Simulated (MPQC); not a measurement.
# One shape, several levels: AlHO2 (SMILES [O]=[Al][OH])

Wanted: a comparison of 6 runs (HF/STO-3G, HF/3-21G, HF/def2-SVP, B3LYP/def2-SVP, BP86/6-31G**, PBE0/def2-SVP) of AlHO2. 

The calculation is run with MPQC 2.3.1.

2 further runs of the same task are left out: 1 that didn't finish, 1 set aside as unsound or not needed.

## 1. The molecule

AlHO2 has 4 atoms, charge 0, and is taken as a singlet. SMILES: `[O]=[Al][OH]`. The shape comes from GFN2-xTB, which is rough for such elements, and wasn't checked as a minimum.

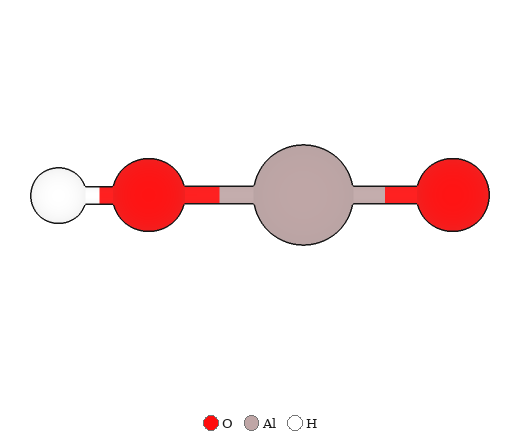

Viewed from a chosen angle; oxygen red, aluminium light grey, hydrogen white.

## 2. Energy and gradient at HF/STO-3G (run 1)

Input file job.in:

```
% emacs should use -*- KeyVal -*- mode
molecule<Molecule>: (
  symmetry = c1
  unit = bohr
  { atoms geometry } = {
    O  [ -3.03457890  -2.65268415  -1.23058965 ]
    Al [ -0.89576798  -0.78436862  -0.36156130 ]
    O  [ 1.32044613   1.15091880   0.53876092 ]
    H  [ 2.60990075   2.28613397   1.05339003 ]
  }
)
basis<GaussianBasisSet>: (
  name = "STO-3G"
  molecule = $:molecule
  basisdir = "."
  puream = yes
)
mpqc: (
  checkpoint = no
  savestate = no
  restart = no
  do_energy = yes
  do_gradient = yes
  optimize = no
  mole<CLHF>: (
    molecule = $:molecule
    basis = $:basis
    total_charge = 0
    memory = 1000000000
    print_evals = yes
    print_npa = yes
    maxiter = 120
    value_accuracy = 1e-08
    guess_wavefunction<CLHF>: (
      molecule = $:molecule
      total_charge = 0
      memory = 1000000000
      value_accuracy = 1e-3
      basis<GaussianBasisSet>: (
        name = "STO-3G"
        molecule = $:molecule
      )
    )
  )
)
```

The basis set STO-3G is read from a file made from the Basis Set Exchange's data (not shown).

On the command line:

```
mpqc job.in > job.out
```

Log:

```text
MPQC: Massively Parallel Quantum Chemistry
[...]
      CLSCF::init: total charge = 0
[...]
      nbasis = 20
[...]
      iter     1 energy = -386.3946833675 delta = 4.92832e-01
[...]
  LUMO is    16   A =   0.337148
  total scf energy = -387.1861285017
[...]
Value of the MolecularEnergy: -387.1861285017
  Gradient of the MolecularEnergy:
      1    0.0060406468
      2    0.0052948940
      3    0.0024339645
      4   -0.0383856757
      5   -0.0336897946
      6   -0.0154229411
      7    0.0403192979
      8    0.0356427860
      9    0.0159459641
     10   -0.0079742690
     11   -0.0072478854
     12   -0.0029569874
[...]
      symmetry = c1
[...]
```

Wall time 0.18 s (1 thread of Arm Neoverse V2, shared host).

## 3. Energy and forces at HF/3-21G (run 2)

Input file job.in:

```
% emacs should use -*- KeyVal -*- mode
molecule<Molecule>: (
   symmetry = c1
   unit = angstrom
   { atoms geometry } = {
      O  [ -1.605830 -1.403740 -0.651200 ]
      Al [ -0.474020 -0.415070 -0.191330 ]
      O  [ 0.698750 0.609040 0.285100 ]
      H  [ 1.381100 1.209770 0.557430 ]
   }
)
basis<GaussianBasisSet>: (
   name = "3-21G"
   molecule = $:molecule
   basisdir = "."
   puream = yes
)
mpqc: (
   checkpoint = no
   savestate = no
   restart = no
   do_energy = yes
   do_gradient = yes
   optimize = no
   mole<CLHF>: (
      molecule = $:molecule
      basis = $:basis
      total_charge = 0
      memory = 1000000000
      print_evals = yes
      print_npa = yes
      maxiter = 120
      value_accuracy = 1e-08
      guess_wavefunction<ExtendedHuckelWfn>: (
         molecule = $:molecule
         total_charge = 0
         multiplicity = 1
         basis<GaussianBasisSet>: (
            name = "STO-3G"
            molecule = $:molecule
         )
      )
   )
)
```

The basis set 3-21G is read from a file made from the Basis Set Exchange's data (not shown).

On the command line:

```
mpqc job.in > job.out
```

Log:

```text
MPQC: Massively Parallel Quantum Chemistry
[...]
  CLSCF::init: total charge = 0
[...]
  nbasis = 33
[...]
  iter     1 energy = -383.4733170133 delta = 2.47346e-01
[...]
  LUMO is    16   A =   0.053794
  total scf energy = -390.0623345910
[...]
Value of the MolecularEnergy: -390.0623345910
  Gradient of the MolecularEnergy:
      1    0.0284857069
      2    0.0248839429
      3    0.0115717459
      4   -0.0308823219
      5   -0.0269686011
      6   -0.0125520993
      7   -0.0024820133
      8   -0.0022258057
      9   -0.0009511780
     10    0.0048786283
     11    0.0043104639
     12    0.0019315314
[...]
      symmetry = c1
[...]
```

Run time: 0.4 s. Hardware: 1 thread of Arm Neoverse V2, shared host.

## 4. Energy and forces at HF/def2-SVP (run 3)

Input file job.in:

```
% AlHO2
molecule<Molecule>: (
  symmetry = c1
  unit = angstrom
  { atoms geometry } = {
    O  [ -1.605830    -1.403740    -0.651200 ]
    Al [ -0.474020    -0.415070    -0.191330 ]
    O  [ 0.698750     0.609040     0.285100 ]
    H  [ 1.381100     1.209770     0.557430 ]
  }
)
basis<GaussianBasisSet>: (
  name = "def2-SVP"
  molecule = $:molecule
  basisdir = "."
  puream = yes
)
mpqc: (
  checkpoint = no
  savestate = no
  restart = no
  do_energy = yes
  do_gradient = yes
  optimize = no
  mole<CLHF>: (
    molecule = $:molecule
    basis = $:basis
    total_charge = 0
    memory = 1000000000
    print_evals = yes
    print_npa = yes
    maxiter = 120
    value_accuracy = 1e-08
    guess_wavefunction<CLHF>: (
      molecule = $:molecule
      total_charge = 0
      memory = 1000000000
      value_accuracy = 1e-3
      basis<GaussianBasisSet>: (
        name = "STO-3G"
        molecule = $:molecule
      )
    )
  )
)
```

The basis set def2-SVP is read from a file made from the Basis Set Exchange's data (not shown).

On the command line:

```
mpqc job.in > job.out
```

Log:

```text
MPQC: Massively Parallel Quantum Chemistry
[...]
      CLSCF::init: total charge = 0
[...]
      nbasis = 20
[...]
      iter     1 energy = -386.3946835361 delta = 4.92832e-01
[...]
  LUMO is    16   A =   0.038067
  total scf energy = -392.0391298357
[...]
Value of the MolecularEnergy: -392.0391298357
  Gradient of the MolecularEnergy:
      1    0.0005573876
      2    0.0004861466
      3    0.0002191067
      4   -0.0009804603
      5   -0.0008499167
      6   -0.0003890956
      7   -0.0132728836
      8   -0.0117024412
      9   -0.0052871630
     10    0.0136959563
     11    0.0120662113
     12    0.0054571519
[...]
      symmetry = c1
[...]
```

Run time: 1.8 s. Hardware: 1 thread of Arm Neoverse V2, shared host; peak memory 0.11 GiB.

Runs 4 to 5 aren't shown in full; the table further down has their settings and results.

## 5. Energy and forces at PBE0/def2-SVP (run 6)

Input file input.in:

```
% AlHO2
molecule<Molecule>: (
   symmetry = c1
   unit = bohr
   { atoms geometry } = {
      O  [ -3.03457890 -2.65268415 -1.23058965 ]
      Al [ -0.89576798 -0.78436862 -0.36156130 ]
      O  [ 1.32044613 1.15091880 0.53876092 ]
      H  [ 2.60990075 2.28613397 1.05339003 ]
   }
)
basis<GaussianBasisSet>: (
   name = "def2-SVP"
   molecule = $:molecule
   basisdir = "."
   puream = yes
)
mpqc: (
   checkpoint = no
   savestate = no
   restart = no
   do_energy = yes
   do_gradient = yes
   optimize = no
   mole<CLKS>: (
      molecule = $:molecule
      basis = $:basis
      total_charge = 0
      memory = 1000000000
      print_evals = yes
      print_npa = yes
      maxiter = 120
      value_accuracy = 1e-08
      functional<SumDenFunctional>: (
         a0 = 0.25
         coefs = [ 0.75 1 ]
         funcs: [ <PBEXFunctional>: () <PBECFunctional>: () ]
      )
      integrator<RadialAngularIntegrator>: ( grid = xfine )
      guess_wavefunction<CLHF>: (
         molecule = $:molecule
         total_charge = 0
         memory = 1000000000
         value_accuracy = 1e-3
         basis<GaussianBasisSet>: (
            name = "STO-3G"
            molecule = $:molecule
         )
      )
   )
)
```

The basis set def2-SVP is read from a file made from the Basis Set Exchange's data (not shown).

On the command line:

```
mpqc input.in > input.out
```

Log:

```text
MPQC: Massively Parallel Quantum Chemistry
[...]
      CLSCF::init: total charge = 0
[...]
      nbasis = 20
[...]
      iter     1 energy = -386.3946833675 delta = 4.92832e-01
[...]
  Integrated electron density error = -0.001248930687
  iter     1 energy = -392.5230780945 delta = 1.88898e-01
  Integrated electron density error = -0.000202832357
  iter     2 energy = -392.3978409300 delta = 5.20920e-02
[...]
  Integrated electron density error = 0.000002749053
  iter    13 energy = -393.0268863260 delta = 1.81237e-07
  Integrated electron density error = 0.000002749052
  iter    14 energy = -393.0268863260 delta = 3.23958e-08
  Integrated electron density error = 0.000002749052
  iter    15 energy = -393.0268863260 delta = 1.65247e-08
[...]
  LUMO is    16   A =  -0.067176
  total scf energy = -393.0268863260
[...]
  Integrated electron density error = 0.000002743075
  Total Gradient:
[...]
Value of the MolecularEnergy: -393.0268863260
  Gradient of the MolecularEnergy:
      1    0.0208006057
      2    0.0182198602
      3    0.0084666677
      4   -0.0137329338
      5   -0.0120562950
      6   -0.0056039309
      7   -0.0082509241
      8   -0.0072056189
      9   -0.0033328231
     10    0.0011832522
     11    0.0010420537
     12    0.0004700864
[...]
        symmetry = c1
[...]
```

It took 11 s on 1 thread of Arm Neoverse V2, shared host; peak memory 0.11 GiB.

## 6. Overview of the runs

```csv
run,level,starting guess,integration grid,energy (Eh),HOMO energy (eV),LUMO energy (eV),HOMO–LUMO gap (eV),wall time
1,HF/STO-3G,STO-3G,–,-387.186129,-6.01,9.17,15.19,0.18 s
2,HF/3-21G,huckel STO-3G,–,-390.062335,-10.25,1.46,11.71,0.4 s
3,HF/def2-SVP,STO-3G,–,-392.039130,-10.64,1.04,11.68,1.8 s
4,B3LYP/def2-SVP,STO-2G,xfine,-393.324943,-6.92,-2.11,4.81,11 s
5,BP86/6-31G** (spherical functions),3-21G,xfine,-393.497111,-5.92,-2.80,3.11,13 s
6,PBE0/def2-SVP,STO-3G,xfine,-393.026886,-7.18,-1.83,5.35,11 s
```

## 7. What came out

```
                       quantity          value
            run 6: total energy  -393.02689 Eh
             run 6: HOMO energy       -7.18 eV
             run 6: LUMO energy       -1.83 eV
           run 6: HOMO–LUMO gap        5.35 eV
run 6: largest force on an atom     1.487 eV/Å
```

In words: The HOMO–LUMO gap runs from 3.11 eV (BP86/6-31G**) to 15.19 eV (HF/STO-3G). The two ends differ in method and basis. Totals of different functionals can't be ranked against each other. In run 1 the basis is minimal, so the values are rough. All runs together took 38 s, the longest 13 s.
